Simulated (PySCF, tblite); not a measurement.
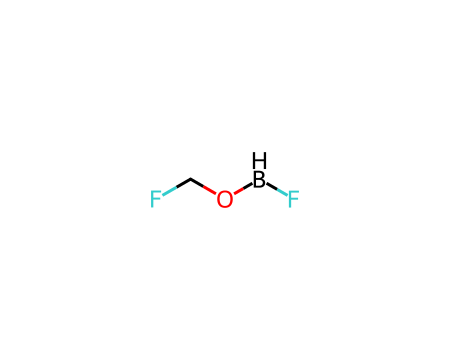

Skeletal drawing of a molecule.

Question: Write the SMILES.

Answer: FBOCF

Question: Give the formula, hydrogens included.

Answer: CH3BF2O.

Question: An optimisation with GFN2-xTB gave a structure of which point group?

Answer: C1. Other conformers may differ.

More results for the same structure follow; atom numbers are the same in all pictures, views and colours differ. The geometry was computed by an optimisation with GFN2-xTB. A GFN2-xTB frequency run at this geometry shows a minimum.

**Geometry**

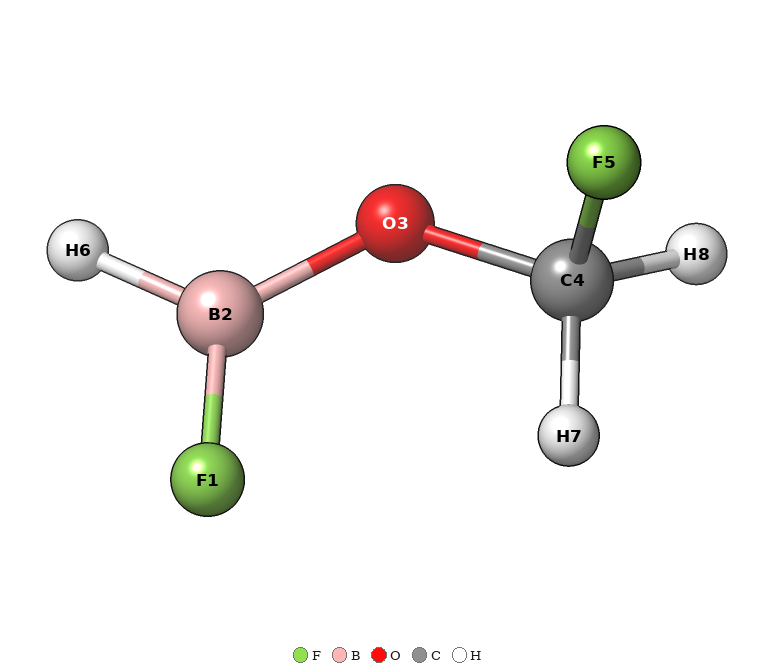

Numbered structure. A GFN2-xTB frequency run at this geometry shows a minimum.

Give the bond lengths.

```csv
bond,length (Å),order
F1–B2,1.328,single
B2–O3,1.332,single
B2–H6,1.166,single
O3–C4,1.386,single
C4–F5,1.363,single
C4–H7,1.099,single
C4–H8,1.098,single
```

**Excitation**

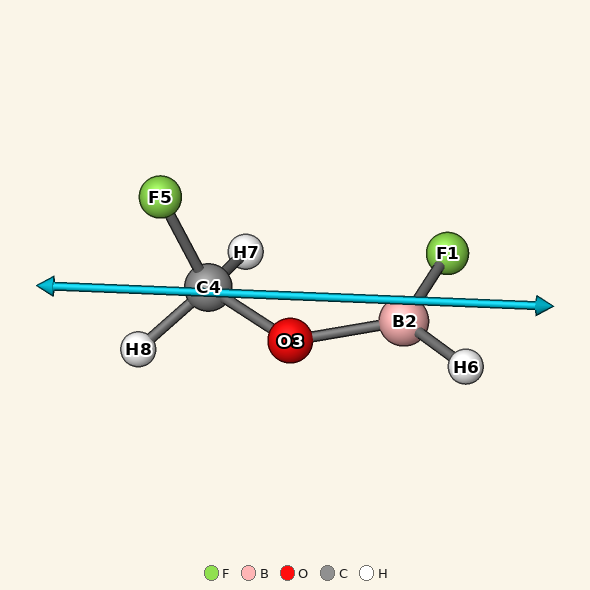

The double arrow shows the direction of the transition dipole to excited singlet state 4 (its length means nothing). A GFN2-xTB frequency run at this geometry shows a minimum. Level of theory: TDDFT CAM-B3LYP/def2-SVPD, vertical, gas phase, core orbitals frozen in the response (PySCF 2.14.0).

Question: Give its energy, strength and character.

Answer: 9.70 eV (128 nm), oscillator strength 0.17, of mixed character, with the largest part HOMO−2 → LUMO (weight 0.45); transition dipole 2.15 D.

**Quadrupole coupling**

A GFN2-xTB frequency run at this geometry shows a minimum. Electric field gradients from the ground-state density, PBE0/pcSseg-1 (PySCF 2.14.0), non-relativistic apart from any core potentials.

Give the largest field-gradient component, the quadrupole coupling constant and the asymmetry for 11B at B2 (Q = 40.59 mb), 17O at O3 (Q = −25.6 mb), 2H at H6 (Q = 2.86 mb), 2H at H7 (Q = 2.86 mb), 2H at H8 (Q = 2.86 mb).

| atom | V_zz (a.u.) | e²qQ/h (MHz) | η |
| --- | --- | --- | --- |
| B2 | 0.379 | 3.62 | 0.67 |
| O3 | 1.490 | −8.96 | 0.24 |
| H6 | 0.242 | 0.163 | 0.02 |
| H7 | 0.269 | 0.181 | 0.06 |
| H8 | 0.274 | 0.184 | 0.05 |

**Spin–spin coupling**

A GFN2-xTB frequency run at this geometry shows a minimum. Properties computed with B3LYP/pcJ-1 indirect spin-spin coupling, non-relativistic, gas phase (PySCF 2.14.0). Isotopes: 11B, 13C, 19F, 1H, 17O.

Give the spin–spin coupling constants of these pairs, with the number of bonds between them: B2/H6, O3/C4, C4/H8, C4/F5, C4/H7, B2/C4, O3/F5, O3/H8, O3/H6.

```json
{"pair": "B2, H6", "bonds apart": "1", "J (Hz)": "198.6"}
{"pair": "O3, C4", "bonds apart": "1", "J (Hz)": "19.7"}
{"pair": "C4, H8", "bonds apart": "1", "J (Hz)": "182.5"}
{"pair": "C4, F5", "bonds apart": "1", "J (Hz)": "−275.4"}
{"pair": "C4, H7", "bonds apart": "1", "J (Hz)": "175.6"}
{"pair": "B2, C4", "bonds apart": "2", "J (Hz)": "−1.9"}
{"pair": "O3, F5", "bonds apart": "2", "J (Hz)": "−31.3"}
{"pair": "O3, H8", "bonds apart": "2", "J (Hz)": "−13.5"}
{"pair": "O3, H6", "bonds apart": "2", "J (Hz)": "−31.2"}
```

Density functionals are unreliable for couplings to fluorine, so those rows may be far off.

The geometry is semi-empirical. Around B such bond lengths and angles can be off by a tenth of an ångström or more and by several degrees, and values that hang on the shape move with them.

Wall-clock times with 8 atoms in the input: PBE0/pcSseg-1 NMR shielding in PySCF, 6.1 s; TDDFT CAM-B3LYP/def2-SVPD in PySCF, 13 s; B3LYP/pcJ-1 indirect spin-spin coupling in PySCF, 17 s. They ran on one thread of Arm Neoverse V1. The times give a sense of scale, and aren't a controlled comparison. The hosts were shared with other jobs, which can slow a run.
